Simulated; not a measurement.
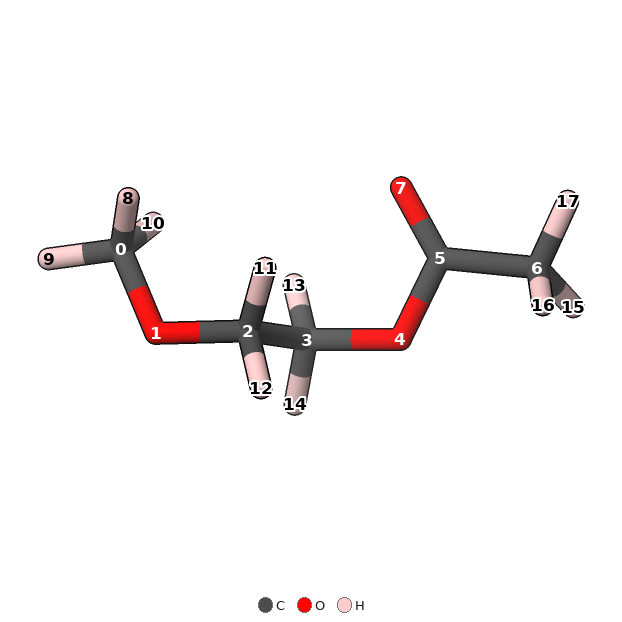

The structure as it stands in the input. Atoms are numbered from 0, in the order of the input.

Input file:

```yaml
crystal:
  periodic: [false, false, false]
  atoms:
    - {symbol: C, position_ang: [2.452635, -0.732562, -1.521644]}
    - {symbol: O, position_ang: [2.233027, 0.567235, -1.033315]}
    - {symbol: C, position_ang: [1.225626, 0.639660, -0.060176]}
    - {symbol: C, position_ang: [-0.151626, 0.736873, -0.695083]}
    - {symbol: O, position_ang: [-1.155822, 0.848999, 0.313918]}
    - {symbol: C, position_ang: [-1.624874, -0.303753, 0.819269]}
    - {symbol: C, position_ang: [-2.666788, -0.042903, 1.862157]}
    - {symbol: O, position_ang: [-1.250075, -1.388759, 0.465009]}
    - {symbol: H, position_ang: [2.743686, -1.415287, -0.712780]}
    - {symbol: H, position_ang: [3.266565, -0.670588, -2.244100]}
    - {symbol: H, position_ang: [1.570102, -1.148601, -2.022178]}
    - {symbol: H, position_ang: [1.260406, -0.228672, 0.611128]}
    - {symbol: H, position_ang: [1.414225, 1.538360, 0.532989]}
    - {symbol: H, position_ang: [-0.358979, -0.133118, -1.319268]}
    - {symbol: H, position_ang: [-0.227918, 1.644618, -1.293572]}
    - {symbol: H, position_ang: [-3.497659, 0.512947, 1.423641]}
    - {symbol: H, position_ang: [-2.248428, 0.574047, 2.659428]}
    - {symbol: H, position_ang: [-3.021702, -0.987296, 2.266478]}
basis:
  gaussian: {orbitals: "6-31G*"}
hamiltonian: {xc: {name: revPBE}}
md: {timestep: 1 fs, n_steps: 20, ensemble: nvt_langevin, temperature: 500, initial_velocities: maxwell_boltzmann, friction: 0.01, seed: 714}
```

Command:

```sh
dft run in.yaml --threads 2 --pin off --events-out ev --progress --plain --max-ram 22528MiB --backend cpu
```

Output (its end):

```
mean field -11484.34965803 eV, -422.0420655609 hartree, gradient 2.6e-5 eV, S^2 0.000000; 1 other end points of the search recorded, 0 dependent functions left out
the calculation of the forces begins
reference -11484.34969162 eV, -422.0420667953 hartree; 32, 32 occupied and 108, 108 virtual orbitals, 1680 factors
md step    20: t =    20.00 fs  T =   250.6 K  F+E_penalty+E_count = -11484.34965803 eV  E_kin = 0.583076 eV  (54 SCF iters)
Total energy: -11484.34969162 eV, -422.0420667953 hartree
Atom 0 at     2.485271    -0.817962    -1.603510 Å, force    -0.293591     0.023888     1.325595 eV/Å
Atom 1 at     2.238505     0.526094    -1.078609 Å, force    -0.599257    -0.342208     0.434845 eV/Å
Atom 2 at     1.166156     0.654707    -0.079018 Å, force     0.068141     0.392649     0.507434 eV/Å
Atom 3 at    -0.217900     0.898557    -0.746247 Å, force    -0.023438    -1.900634     1.852051 eV/Å
Atom 4 at    -1.179482     0.969933     0.440646 Å, force     0.904415    -0.253737    -1.448526 eV/Å
Atom 5 at    -1.532849    -0.298075     0.819683 Å, force    -1.693015    -1.818301     1.657241 eV/Å
Atom 6 at    -2.640055    -0.095483     1.955755 Å, force     0.433433     1.654644     0.277544 eV/Å
Atom 7 at    -1.165152    -1.425115     0.404360 Å, force    -0.332545     2.586364     0.314977 eV/Å
Atom 8 at     2.741913    -1.479752    -0.722156 Å, force     0.237194     0.224283    -0.790971 eV/Å
Atom 9 at     3.285761    -0.761851    -2.371384 Å, force    -0.008838     0.203824     0.529412 eV/Å
Atom 10 at     1.616739    -1.288281    -2.089063 Å, force    -0.398512     0.158183    -0.101436 eV/Å
Atom 11 at     0.958766    -0.225055     0.652018 Å, force     1.203931     0.914884    -1.007999 eV/Å
Atom 12 at     1.400198     1.644579     0.544985 Å, force    -0.199326    -1.945571    -1.097937 eV/Å
Atom 13 at    -0.678014     0.049416    -1.285640 Å, force     0.879319     0.173082    -0.489366 eV/Å
Atom 14 at    -0.136395     1.787039    -1.315721 Å, force    -0.777037     1.486114    -0.551662 eV/Å
Atom 15 at    -3.270198     0.757038     1.600175 Å, force     0.337181    -0.094103     0.159398 eV/Å
Atom 16 at    -2.204673     0.285828     2.968275 Å, force    -0.394848    -0.809467    -1.493523 eV/Å
Atom 17 at    -3.388482    -0.881696     2.125475 Å, force     0.656795    -0.653894    -0.077078 eV/Å
Dipole moment:    -0.126488     0.148144    -0.000905 e Å
```

Self-consistency was reached.

The calculation behind this (18 atoms in its input) took 86 s of wall time on 2 threads of AMD EPYC 7R13. The host was shared, so the time is rough. The program was a development build.
